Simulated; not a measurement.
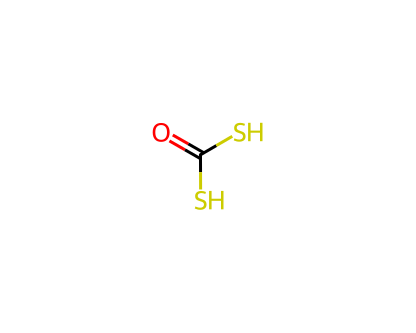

(Drawn from a calculation with the program.)

Question: Transcribe the drawing into SMILES.

Answer: O=C(S)S

Question: What is the molecular formula?

Answer: CH2OS2.

Question: An optimisation with PBE0-D4/def2-TZVP gave a structure of which point group?

Answer: Cs.

Cost: the PBE0-D4/def2-TZVP relaxation behind this (6 atoms in its input) took 25 s on 2 threads of Arm Neoverse V1. The host was shared with other jobs. The program was a development build.
